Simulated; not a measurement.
# λ, α²F and ρ(T) of AgAu in the L11 ordering

How good a conductor is AgAu in the L11 ordering when only phonons scatter, and how much computing does the answer need?

Program: an electronic-structure code. Level of theory: DFT LDA, scalar-relativistic, plane waves, PAW. Results are calculated unless marked as measured.

The structure was built from a prototype and need not be the compound's stable phase.

### 1. Starting point

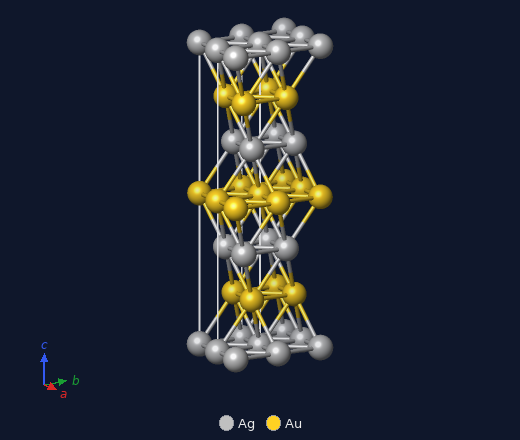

The cell as given, slightly off an axis (silver light grey, gold yellow). 2×2×1 cells are drawn. This picture shows the conventional cell, with its axes. Some periodic images of atoms are drawn too.

### 2. Relaxing cell and atoms

The structure is brought to rest under this functional.

File input.yaml:

```yaml
crystal:
  lattice:
    - [4.08501, 2.0425, 2.0425]
    - [2.0425, 4.08501, 2.0425]
    - [2.0425, 2.0425, 4.08501]
  atoms:
    - { symbol: Ag, position: [0.0, 0.0, 0.0] }
    - { symbol: Au, position: [0.5, 0.5, 0.5] }
kpoints:
  mp_grid: { grid: [12, 12, 12] }
hamiltonian:
  xc: lda
scf:
  occupations: { method: gaussian, width: 0.1 }
output:
  forces: true
  stress: true
  eigenvalues: true
relax:
  adjacent_minimum: "off"
  f_tol: 0.005
  max_steps: 80
  cell: { stress_tol: 0.05 }
```

Command:

```sh
> dft run input.yaml --threads 4 --pin off --max-ram 8192MiB --backend cpu --events-out ev --progress --plain --runs-dir out
```

Numbers of over 12 decimals in the logs are rounded to 6 here.

Log:

```text
basis.fft_grid_basis auto: the FFT boxes are laid along the combinations [[1, 0, -1], [0, 1, -1], [0, 0, 1]] of the cell's own vectors, 2.889, 2.889 and 5.003 Å long. The dense box has 20×20×36 points. Along the cell's own vectors, as sized, it would have 36×36×36, 3.24 times as many. Of the 12 symmetry operations that the crystal satisfies within crystal.symmetry.tolerance (time reversal apart; of a slab, those that [...]
Engine: dft, aarch64-unknown-linux-gnu
Pseudopotentials: kind: paw
Pseudopotential: Ag, paw, valence charge 19, recommended cutoff 420 eV (normal), Ag.paw
Pseudopotential: Au, paw, valence charge 19, recommended cutoff 420 eV (normal), Au.paw
Functional definition: SPW92
  exchange = slater_x
  correlation = pw_c
Crystal: 2 atoms, lattice volume = 34.084 Å³
Basis set: ecut = 420 eV, 663 PW (Γ), FFT grids on a1−a3, a2−a3, a3
Bands: 23, of which v1, the nominal top of the filled ones, is band 19 counted from 1 (18 counted from 0)
Symmetry: 12 space group operations
Space group: R-3m (ITA 166), of the structure as read, at distance tolerance 3.2e-5 Å
k-points: 189 of 1728
Non-local potential: Ag, projectors of the file, l = 0: 3, l = 1: 2, l = 2: 2, l = 3: 1
Non-local potential: Au, projectors of the file, l = 0: 3, l = 1: 2, l = 2: 2, l = 3: 1
PAW form: soft (Blöchl's): semilocal exchange-correlation on the pseudo side does not see the compensation charge
PAW frozen core: Ag, regenerated for the run's functional, and the local potential with it (the file was generated under x = pbe(κ = 0.804, μ = 0.219515), c = pbe(β = 0.066725))
PAW frozen core: Au, regenerated for the run's functional, and the local potential with it (the file was generated under x = pbe(κ = 0.804, μ = 0.219515), c = pbe(β = 0.066725))
PAW one-centre angular grid: Ag, 590 points (default); XC on 64 Gauss nodes
PAW one-centre angular grid: Au, 590 points (default); XC on 64 Gauss nodes
Initial density: superposition of atomic densities (neutral atoms: chi_scale 0, normalization atom), corrected by the library's trained network
Initial wavefunctions: pseudopotential atomic-orbital guess
Functional: x = slater, c = lda
SCF iter   1: F=—  HF=-20323.164591 eV  |F-HF|=—  |Δ(HF+E_count)|=         —  Δρ=1.19e-2  dr2=4.00e-2  ethr=1.77e-3  ⟨swp⟩=4.6  Hψ=16150  notcnv=0
preconditioner: auto → Kerker (q_TF=auto, 2.778 Å⁻¹)  [metal: Δε(μ)=0.070 eV  Ē_g=11.109 eV  σ=0.100 eV  W_gap=0.37  n_scr=16 (ndim 8)  ℏωp=29.8 eV  f_vac=0.000  D(μ)=0.53/eV (n_scr^D=2)]
SCF iter   2: F=—  HF=-20323.154700 eV  |F-HF|=—  |Δ(HF+E_count)|=   9.89e-3  Δρ=4.03e-3  dr2=3.20e-3  ethr=1.05e-4  ⟨swp⟩=2.6  Hψ=8246  notcnv=0  defer=1
SCF iter   3: F=—  HF=-20323.153715 eV  |F-HF|=—  |Δ(HF+E_count)|=   9.85e-4  Δρ=1.55e-3  dr2=3.39e-4  ethr=8.43e-6  ⟨swp⟩=2.2  Hψ=5587  notcnv=0  defer=1
SCF iter   4: F=—  HF=-20323.153616 eV  |F-HF|=—  |Δ(HF+E_count)|=   9.89e-5  Δρ=2.08e-4  dr2=1.81e-5  ethr=8.93e-7  ⟨swp⟩=2.9  Hψ=8149  notcnv=0  defer=1
SCF iter   5: F=—  HF=-20323.153618 eV  |F-HF|=—  |Δ(HF+E_count)|=   2.05e-6  Δρ=6.71e-5  dr2=3.80e-6  ethr=4.75e-8  ⟨swp⟩=1.1  Hψ=4328  notcnv=0  defer=1
SCF iter   6: F=—  HF=-20323.153617 eV  |F-HF|=—  |Δ(HF+E_count)|=   1.10e-6  Δρ=2.46e-5  dr2=3.53e-7  ethr=1.00e-8  ⟨swp⟩=2.3  Hψ=6364  notcnv=0  defer=1
SCF iter   7: F=-20323.153617 eV  HF=-20323.153617 eV  |F-HF|=8.79e-9  |Δ(HF+E_count)|=   1.07e-7  Δρ=5.22e-6  dr2=1.19e-8  ethr=2.63e-10  ⟨swp⟩=4.9  Hψ=15908  notcnv=0
SCF 1 converged in 7 iterations: F = -20323.153617 eV  dr2 = 1.19e-8
  greatest PAW one-centre occupation: 1.003 electrons in one spin orbital (limit 2), on the Au atom at site 1 (counted from 0), in its partial waves of l = 0
relax step   1: F+E_penalty+E_count = -20323.15361700 eV  Δ(F+E_penalty+E_count) = +0.000e0 eV  max|allowed force component| = 2.693e-28 eV/Å  Δτ_max = 0.0000 Å  P = -6.712 GPa  Ω = 34.084 Å³  (7 SCF iters, dr2 threshold 1.00e-7 eV, accepted)
Crystal: 2 atoms, lattice volume = 30.178 Å³
Basis set: ecut = 420 eV, 603 PW (Γ), FFT grids on a1−a3, a2−a3, a3
Initial density: handed on by an earlier stage of this run
Initial wavefunctions: those handed on with the density
iter 1 solved again at ethr=2.65e-4 eV; its pass at ethr=3.10e-3 eV (dr2=1.01e-1 eV) is discarded
SCF iter   1: F=—  HF=-20323.108998 eV  |F-HF|=—  |Δ(HF+E_count)|=         —  Δρ=1.31e-2  dr2=1.01e-1  ethr=2.65e-4  ⟨swp⟩=1.0  Hψ=21750  notcnv=0
preconditioner: auto → Kerker (q_TF=auto, 2.835 Å⁻¹)  [metal: Δε(μ)=0.022 eV  Ē_g=12.264 eV  σ=0.100 eV  W_gap=0.12  n_scr=16 (ndim 8)  ℏωp=31.7 eV  f_vac=0.000  D(μ)=0.65/eV (n_scr^D=2)]
SCF iter   2: F=—  HF=-20323.090088 eV  |F-HF|=—  |Δ(HF+E_count)|=   1.89e-2  Δρ=6.56e-3  dr2=2.85e-2  ethr=2.65e-4  ⟨swp⟩=1.1  Hψ=4375  notcnv=0
SCF iter   3: F=—  HF=-20323.082908 eV  |F-HF|=—  |Δ(HF+E_count)|=   7.18e-3  Δρ=2.15e-3  dr2=3.90e-3  ethr=7.51e-5  ⟨swp⟩=1.3  Hψ=4634  notcnv=0
SCF iter   4: F=—  HF=-20323.081793 eV  |F-HF|=—  |Δ(HF+E_count)|=   1.12e-3  Δρ=8.32e-4  dr2=2.70e-4  ethr=1.03e-5  ⟨swp⟩=1.6  Hψ=6102  notcnv=0
SCF iter   5: F=—  HF=-20323.081711 eV  |F-HF|=—  |Δ(HF+E_count)|=   8.27e-5  Δρ=3.27e-4  dr2=5.33e-5  ethr=7.11e-7  ⟨swp⟩=2.1  Hψ=7060  notcnv=0
SCF iter   6: F=—  HF=-20323.081693 eV  |F-HF|=—  |Δ(HF+E_count)|=   1.76e-5  Δρ=7.92e-5  dr2=1.42e-6  ethr=1.40e-7  ⟨swp⟩=2.3  Hψ=6328  notcnv=0
SCF iter   7: F=-20323.081693 eV  HF=-20323.081693 eV  |F-HF|=6.34e-8  |Δ(HF+E_count)|=   2.53e-7  Δρ=1.69e-5  dr2=9.88e-8  ethr=5.26e-10  ⟨swp⟩=5.6  Hψ=17749  notcnv=0
SCF 2 converged in 7 iterations: F = -20323.081693 eV  dr2 = 9.88e-8
relax step   2: F+E_penalty+E_count = -20323.08169259 eV  Δ(F+E_penalty+E_count) = +7.192e-2 eV  max|allowed force component| = 9.677e-29 eV/Å  Δτ_max = 0.0000 Å  P = +15.690 GPa  Ω = 30.178 Å³  energy of the carried Pulay correction = +8.022e-4 eV  (7 SCF iters, dr2 threshold 2.00e-7 eV, rejected (line search))
Crystal: 2 atoms, lattice volume = 32.811 Å³
iter 1 solved again at ethr=1.38e-4 eV; its pass at ethr=3.10e-3 eV (dr2=5.26e-2 eV) is discarded
SCF iter   1: F=—  HF=-20323.201575 eV  |F-HF|=—  |Δ(HF+E_count)|=         —  Δρ=8.79e-3  dr2=5.36e-2  ethr=1.38e-4  ⟨swp⟩=1.0  Hψ=21850  notcnv=0
preconditioner: auto → Kerker (q_TF=auto, 2.796 Å⁻¹)  [metal: Δε(μ)=0.056 eV  Ē_g=11.545 eV  σ=0.100 eV  W_gap=0.30  n_scr=16 (ndim 8)  ℏωp=30.4 eV  f_vac=0.000  D(μ)=0.55/eV (n_scr^D=2)]
SCF iter   2: F=—  HF=-20323.191750 eV  |F-HF|=—  |Δ(HF+E_count)|=   9.83e-3  Δρ=4.61e-3  dr2=1.66e-2  ethr=1.38e-4  ⟨swp⟩=1.0  Hψ=4347  notcnv=0
SCF iter   3: F=—  HF=-20323.187596 eV  |F-HF|=—  |Δ(HF+E_count)|=   4.15e-3  Δρ=1.46e-3  dr2=2.09e-3  ethr=4.36e-5  ⟨swp⟩=1.4  Hψ=4611  notcnv=0
SCF iter   4: F=—  HF=-20323.187010 eV  |F-HF|=—  |Δ(HF+E_count)|=   5.86e-4  Δρ=5.88e-4  dr2=1.57e-4  ethr=5.50e-6  ⟨swp⟩=1.6  Hψ=5757  notcnv=0
SCF iter   5: F=—  HF=-20323.186966 eV  |F-HF|=—  |Δ(HF+E_count)|=   4.41e-5  Δρ=2.60e-4  dr2=3.54e-5  ethr=4.13e-7  ⟨swp⟩=2.0  Hψ=6958  notcnv=0
SCF iter   6: F=—  HF=-20323.186955 eV  |F-HF|=—  |Δ(HF+E_count)|=   1.13e-5  Δρ=5.92e-5  dr2=7.73e-7  ethr=9.31e-8  ⟨swp⟩=2.4  Hψ=6371  notcnv=0
SCF iter   7: F=—  HF=-20323.186945 eV  |F-HF|=—  |Δ(HF+E_count)|=   9.75e-6  Δρ=1.34e-5  dr2=6.93e-8  ethr=2.03e-9  ⟨swp⟩=2.3  Hψ=7057  notcnv=0
SCF iter   8: F=—  HF=-20323.186945 eV  |F-HF|=—  |Δ(HF+E_count)|=   1.11e-8  Δρ=2.44e-6  dr2=1.67e-9  ethr=1.82e-10  ⟨swp⟩=2.1  Hψ=6526  notcnv=0
SCF iter   9: F=—  HF=-20323.186945 eV  |F-HF|=—  |Δ(HF+E_count)|=  1.67e-10  Δρ=4.43e-7  dr2=6.32e-11  ethr=4.39e-12  ⟨swp⟩=2.4  Hψ=7543  notcnv=0
SCF iter  10: F=-20323.186945 eV  HF=-20323.186945 eV  |F-HF|=3.64e-12  |Δ(HF+E_count)|=  7.28e-12  Δρ=9.56e-8  dr2=2.37e-12  ethr=1.00e-12  ⟨swp⟩=5.1  Hψ=18014  notcnv=0
SCF 3 converged in 10 iterations: F = -20323.186945 eV  dr2 = 2.37e-12
relax step   3: F+E_penalty+E_count = -20323.18694493 eV  Δ(F+E_penalty+E_count) = -3.333e-2 eV  max|allowed force component| = 1.346e-28 eV/Å  Δτ_max = 0.0000 Å  P = -1.296 GPa  Ω = 32.811 Å³  energy of the carried Pulay correction = +2.511e-4 eV  (10 SCF iters, accepted)
[...]
relax step   4: F+E_penalty+E_count = -20323.18811349 eV  Δ(F+E_penalty+E_count) = -1.169e-3 eV  max|allowed force component| = 9.256e-29 eV/Å  Δτ_max = 0.0000 Å  P = -0.007 GPa  Ω = 32.554 Å³  energy of the carried Pulay correction = +3.030e-4 eV  (6 SCF iters, dr2 threshold 2.00e-7 eV, accepted)
[...]
relax step   5: F+E_penalty+E_count = -20323.18811874 eV  Δ(F+E_penalty+E_count) = -5.247e-6 eV  max|allowed force component| = 9.256e-29 eV/Å  Δτ_max = 0.0000 Å  P = +0.011 GPa  Ω = 32.551 Å³  energy of the carried Pulay correction = +3.036e-4 eV  (3 SCF iters, dr2 threshold 1.49e-8 eV, accepted)
Initial wavefunctions: pseudopotential atomic-orbital guess (no wavefunctions were taken with the density)
iter 1 solved again at ethr=2.50e-9 eV; its pass at ethr=3.10e-3 eV (dr2=9.48e-7 eV) is discarded
SCF iter   1: F=—  HF=-20323.187771 eV  |F-HF|=—  |Δ(HF+E_count)|=         —  Δρ=9.07e-5  dr2=3.93e-7  ethr=2.50e-9  ⟨swp⟩=4.1  Hψ=30868  notcnv=0
preconditioner: auto → Kerker (q_TF=auto, 2.800 Å⁻¹)  [metal: Δε(μ)=0.018 eV  Ē_g=11.586 eV  σ=0.100 eV  W_gap=0.10  n_scr=16 (ndim 8)  ℏωp=30.5 eV  f_vac=0.000  D(μ)=0.49/eV (n_scr^D=2)]
SCF iter   2: F=—  HF=-20323.187771 eV  |F-HF|=—  |Δ(HF+E_count)|=   4.23e-8  Δρ=4.63e-5  dr2=1.04e-7  ethr=1.03e-9  ⟨swp⟩=2.7  Hψ=8271  notcnv=0
SCF iter   3: F=—  HF=-20323.187771 eV  |F-HF|=—  |Δ(HF+E_count)|=   1.26e-8  Δρ=9.07e-6  dr2=4.41e-9  ethr=2.75e-10  ⟨swp⟩=2.8  Hψ=7350  notcnv=0
SCF iter   4: F=—  HF=-20323.187771 eV  |F-HF|=—  |Δ(HF+E_count)|=  5.82e-11  Δρ=8.79e-7  dr2=2.92e-10  ethr=1.16e-11  ⟨swp⟩=2.2  Hψ=7944  notcnv=0
SCF iter   5: F=—  HF=-20323.187771 eV  |F-HF|=—  |Δ(HF+E_count)|=  3.64e-12  Δρ=3.54e-7  dr2=6.27e-11  ethr=1.00e-12  ⟨swp⟩=1.1  Hψ=4358  notcnv=0
SCF iter   6: F=-20323.187771 eV  HF=-20323.187771 eV  |F-HF|=1.46e-11  |Δ(HF+E_count)|=  7.28e-12  Δρ=1.03e-7  dr2=8.15e-12  ethr=1.00e-12  ⟨swp⟩=5.0  Hψ=17867  notcnv=0
SCF 6 converged in 6 iterations: F = -20323.187771 eV  dr2 = 8.15e-12
relax step   6: F+E_penalty+E_count = -20323.18777134 eV  Δ(F+E_penalty+E_count) = +3.474e-4 eV  max|allowed force component| = 1.094e-28 eV/Å  Δτ_max = 0.0000 Å  P = +0.018 GPa  Ω = 32.551 Å³  stress off target by 3.90e-2 GPa  SCF on the basis re-selected at this cell (its energy is not comparable with the rows above)  (6 SCF iters)
basis re-selected at this cell: Δ(F+E_penalty+E_count) = +3.474e-4 eV, ΔP = +0.007 GPa vs the last step (what re-selecting the basis moved, of the pressure what is left beyond the Pulay correction that the steps carried, after the strain that the cell walked since its last selection, with what the two solves' SCF thresholds leave and, on support functions, any second-order correction that the steps lacked; it is no m [...]
SCF converged after 6 iterations
Free energy (F): -20323.187771 eV
Harris-Foulkes:  -20323.187771 eV  (|F-HF|=1.46e-11)
Internal energy: -20323.185345 eV  (E = F + TS)
E sigma→0 (E₀):  -20323.186558 eV
Entropy (-TS):   -0.002426 eV (-1.213 meV/atom)
Fermi energy:    19.756013 eV
--- Per-component energies (eV) ---
  E_band       = -415.764135
  E_kinetic    = 1133.927441
  E_local      = -3766.424022  (includes V_loc(G=0)·N_el)
  E_nonlocal   = 167.450638
  E_hartree    = 1670.051836
  E_xc         = -411.422034
  E_vxc        = -510.966344  (∫ρ·V_xc dr)
  E_paw        = -13193.495948  (= ΣΔE_a)
  E_vpaw       = -779.857129  (= ΣTr[D̂ρ^β])
  E_aug_tail   = 0.001519  (compensation charges beyond the density's cutoff)
  E_ewald      = -5924.522300
  E_core_change = 1.247525  (= ΣΔE_core)
  E_smearing   = -0.002426  (= −TS)
  E_closure    = -0.000000  (closes the sum)
  Σ components = -20323.187771   (vs F -20323.187771, Δ=0.00e0)
--- Forces (eV/Å), atoms counted from 1 ---
  atom   1  Ag    -0.00000000    -0.00000000     0.00000000
  atom   2  Au    -0.00000000    -0.00000000     0.00000000
  max |Σ_I F_I| component: 3.20e-28 eV/Å
--- Stress (GPa, compression-positive) ---
        0.017951      -0.021018      -0.021018
       -0.021018       0.017951      -0.021018
       -0.021018      -0.021018       0.017951
  P = ⅓ Tr σ = 0.0180 GPa (0.180 kbar)
--- Band table (eV; the first three rows and the last of 189) ---
  k-point 0: bands = [... 15 lower, 16.2198, 16.2198, 17.4340, 17.4340, 18.9334, 23.4788, 34.1793, 35.0596]
  k-point 1: bands = [... 15 lower, 16.1242, 16.2557, 16.7669, 17.3786, 19.7712, 23.5457, 34.2853, 35.1973]
  k-point 2: bands = [... 15 lower, 15.7827, 16.0200, 16.3980, 17.2279, 21.0409, 23.9012, 32.7669, 35.2426]
  k-point 188: bands = [... 15 lower, 15.2302, 16.0687, 16.0687, 16.7619, 16.7619, 31.0113, 31.7258, 35.2305]
--- Relaxed structure (5 steps of the walk, 4 accepted, 1 SCFs on fresh bases) ---
  F+E_penalty+E_count = -20323.18777134 eV   max|allowed force component| = 1.094e-28 eV/Å   (the final SCF, on the basis selected at the relaxed cell)
  cell:  # Å, volume = 32.5507 Å³
    - [4.015108, 1.999832, 1.999832]
    - [1.999832, 4.015108, 1.999832]
    - [1.999832, 1.999832, 4.015108]
  atoms:
    - { symbol: Ag, position: [0, 0, 0] }
    - { symbol: Au, position: [0.500000, 0.500000, 0.500000] }
```

Run time: 9.6 s. Hardware: 4 threads of Arm Neoverse V2, shared host; peak memory 0.43 GiB.

Step by step:

| step | energy less that of the first step (eV) | largest force component (eV/Å) | pressure (GPa) | volume (Å³) |
| --- | --- | --- | --- | --- |
| 1 | 0.0000 | 0.0000 | -6.71 | 34.08 |
| 2 | 0.0719 | 0.0000 | 15.69 | 30.18 |
| 3 | -0.0333 | 0.0000 | -1.30 | 32.81 |
| 4 | -0.0345 | 0.0000 | -0.01 | 32.55 |
| 5 | -0.0345 | 0.0000 | 0.01 | 32.55 |
| 6* | -0.0342 | 0.0000 | 0.02 | 32.55 |

Relaxation steps marked * repeat the geometry before them on a plane-wave basis chosen anew for their cell, so energy and pressure can jump there. Relaxation step 2 was tried and not accepted.

Forces are held to the 12 operations that the run works with; a distortion that breaks them can't arise in this run.

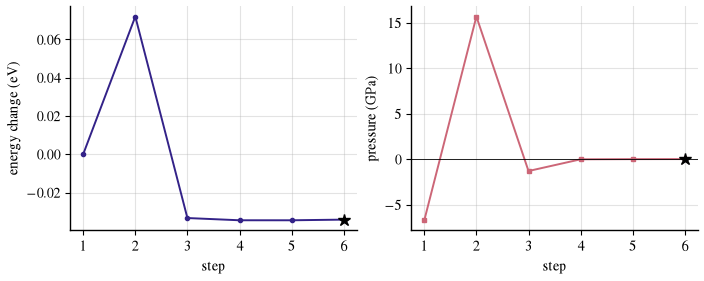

Energy and pressure along the relaxation. Stars mark steps on a basis chosen anew.

| conventional cell, symmetrised | before | after | change |
| --- | --- | --- | --- |
| a (Å) | 2.889 | 2.850 | -1.3 % |
| b (Å) | 2.889 | 2.850 | -1.3 % |
| c (Å) | 14.151 | 13.882 | -1.9 % |
| volume (Å³/atom) | 17.04 | 16.28 | -4.5 % |

The relaxed structure:

```xyz
2
Lattice="4.0151 1.9998 1.9998 1.9998 4.0151 1.9998 1.9998 1.9998 4.0151" Properties=species:S:1:pos:R:3 pbc="T T T"
Ag    0.0000    0.0000    0.0000
Au    4.0074    4.0074    4.0074
```

Numbers from this step:

```yaml
pressure: 0.01795 GPa
volume_per_atom: 16.28 Å³
metallic_on_mesh: yes
gap_on_the_k_mesh: 0 eV
```

The largest force is now zero by symmetry and the largest stress component 0.021 GPa.

### 3. Tight relaxation

No force is left; the cell is relaxed once more with another smearing and tight thresholds.

input.yaml, the sections that differ from step 2:

```yaml
crystal:
  lattice:
    - [4.0151075569, 1.9998323957, 1.9998323957]
    - [1.9998323957, 4.0151075569, 1.9998323957]
    - [1.9998323957, 1.9998323957, 4.0151075569]
  atoms:
    - { symbol: Ag, position: [0.0, 0.0, 0.0] }
    - { symbol: Au, position: [0.5, 0.5, 0.5] }
scf:
  occupations: { method: methfessel_paxton, width: 0.2 }
relax:
  adjacent_minimum: "off"
  f_tol: 0.001
  max_steps: 60
  cell: { stress_tol: 0.01 }
# kpoints, hamiltonian, output: as in step 2
```

Log:

```text
[the first part of the log is left out]
  E_xc         = -411.419477
  E_vxc        = -510.962981  (∫ρ·V_xc dr)
  E_paw        = -13193.499258  (= ΣΔE_a)
  E_vpaw       = -779.862583  (= ΣTr[D̂ρ^β])
  E_aug_tail   = 0.001518  (compensation charges beyond the density's cutoff)
  E_ewald      = -5924.240024
  E_core_change = 1.247525  (= ΣΔE_core)
  E_smearing   = 0.001326  (= −TS)
  E_closure    = -0.000000  (closes the sum)
  Σ components = -20323.185768   (vs F -20323.185768, Δ=0.00e0)
[...]
--- Stress (GPa, compression-positive) ---
       -0.000077       0.000075       0.000075
        0.000075      -0.000077       0.000075
        0.000075       0.000075      -0.000077
  P = ⅓ Tr σ = -0.0001 GPa (-0.001 kbar)
--- Band table (eV; the first three rows and the last of 189) ---
[...]
--- Relaxed structure (4 steps of the walk, 3 accepted, 1 SCFs on fresh bases) ---
[...]
cell:  # Å, volume = 32.5551 Å³
    - [4.013921, 1.997862, 1.997862]
    - [1.997862, 4.013921, 1.997862]
    - [1.997862, 1.997862, 4.013921]
  atoms:
    - { symbol: Ag, position: [0, 0, 0] }
    - { symbol: Au, position: [0.500000, 0.500000, 0.500000] }
```

Wall time 7.3 s (4 threads); peak memory 0.42 GiB; 27 s of CPU time.

Little changed from the start: no atom moved by 0.005 Å and no cell edge by 0.1 %.

This step gave:

```yaml
pressure: -7.66e-5 GPa
```

The largest force is now zero by symmetry and the largest stress component 7.7e-5 GPa, small enough for phonons.

[end of part 1 of 5]

[Logs are printed without paths, hosts, clocks, repeated set-up lines and the standing remarks that a program may print on its own settings, such as how far it seeks lower states.]

[Hosts, paths, dates, database ids (printed as entryN), source tags and the programs' standing remarks are cut or masked in the printed files.]
